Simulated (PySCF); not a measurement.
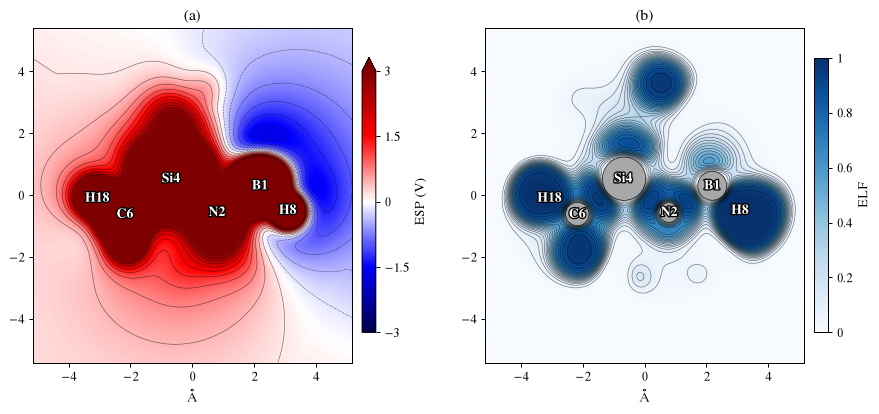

*C₃H₁₆BNSi₂. (a) molecular electrostatic potential; (b) electron localisation function on the plane of atoms N2, B1 and H8. Grey discs cover the atomic cores in the ELF map.*

Geometry: GFN2-xTB.

These are results of PBE0/pcSseg-1, SCF density, gas phase, non-relativistic (PySCF 2.14.0), not measurements.

```csv
atom,x (Å),y (Å),z (Å)
B,-1.9136,0.8773,-0.7200
N,-1.1096,-0.2477,0.1770
C,-1.4230,-0.0669,1.5888
Si,0.6687,-0.2563,-0.2138
C,0.7707,-1.1957,-1.8711
C,1.4569,-1.4061,1.1048
Si,1.4550,1.9313,-0.1546
H,-3.0732,0.7426,-0.4726
H,-1.6649,0.6450,-1.8644
H,-1.4851,1.9419,-0.3751
H,-1.5448,-1.1105,-0.1345
H,-1.0153,-0.8722,2.2036
H,-1.0059,0.8808,1.9238
H,-2.5028,-0.0237,1.7254
H,1.7938,-1.2262,-2.2336
H,0.1698,-0.7019,-2.6281
H,0.4230,-2.2242,-1.7938
H,2.4696,-1.6583,0.8071
H,0.9168,-2.3423,1.2309
H,1.5223,-0.9276,2.0778
H,1.1889,2.6924,-1.3710
H,0.9765,2.6904,1.0061
H,2.9213,1.8849,-0.0027
```

Question: Interpret the plot.

Answer: The plane passes through B, N, Si, C and H nuclei.
B–N (1.65 Å): the ELF peaks at about 0.95 between the atoms: a polar covalent bond.
Si–N (1.82 Å): the ELF peaks at about 0.95 between the atoms, as expected for a polar covalent bond.
C–Si (1.92 Å): the ELF peaks at about 0.95 between the atoms (localised, covalent bonding).
C–H (1.09 Å): the ELF climbs to about 1 towards the hydrogen, as it does in any bond to H: an ordinary covalent bond to hydrogen.
Outside the dense part of the molecule the potential is most negative (−1.7 V) near H9, which lies off the plane.

Timing: the PBE0/pcSseg-1 NMR shielding run behind this (23 atoms in its input) needed 48 s of wall time on one thread of Arm Neoverse V2, with a peak memory of 1 GiB. The host was shared with other jobs.
